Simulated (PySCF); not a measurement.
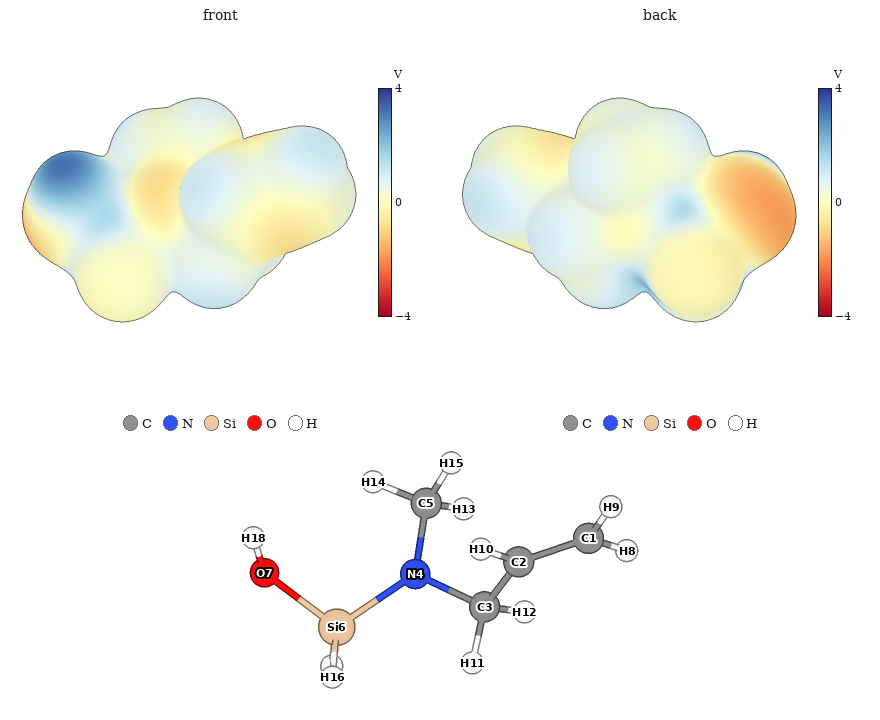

*C4H11NOSi (SMILES C=CCN(C)[SiH2]O). The electrostatic potential painted on the density surface at 0.004 e/bohr³, seen from the front and from behind; red is negative and blue positive. The bare structure is drawn below in the same view.*

Geometry: GFN2-xTB.

All numbers below come from PySCF 2.14.0, PBE0/pcSseg-1, SCF density, gas phase, non-relativistic.

The calculation's input:

```
{"job": {"kind": "nmr", "xc": "PBE0", "basis": "pcSseg-1"}, "charge": 0, "multiplicity": 1}
C      2.739107     0.705339     0.903239
C      1.758503    -0.130683     0.620005
C      0.877772    -0.036785    -0.591159
N     -0.521328    -0.089809    -0.231116
C     -0.946945     1.078051     0.502835
Si    -1.643372    -1.071844    -1.090096
O     -3.012354    -1.206394    -0.225712
H      2.978517     1.534119     0.256362
H      3.352337     0.594433     1.781741
H      1.524660    -0.956554     1.278969
H      1.089624    -0.884585    -1.247950
H      1.104090     0.886306    -1.145299
H     -0.774986     1.996549    -0.071667
H     -2.008766     1.004336     0.722771
H     -0.392142     1.158577     1.442348
H     -0.959669    -2.354756    -1.260377
H     -2.187420    -0.532013    -2.335073
H     -2.986387    -1.507964     0.678524
```

Command:

```sh
OMP_NUM_THREADS=1 python probes_run.py task.json out
```

**Which sites attract a positive test charge, and which a negative one?**

A positive charge is drawn to the negative regions and a negative charge to the positive ones. The most negative region (about −1.8 V, or −42 kcal/mol for a unit charge) lies over O7, the most positive (about +3.0 V, or +69 kcal/mol for a unit charge) over H18. O7 is a likely acceptor of a hydrogen bond.

The PBE0/pcSseg-1 NMR shielding run behind this (18 atoms in its input) took 66 s (wall time) on one thread of Arm Neoverse N1, with a peak memory of 0.82 GiB. The host was shared, so the time is rough.
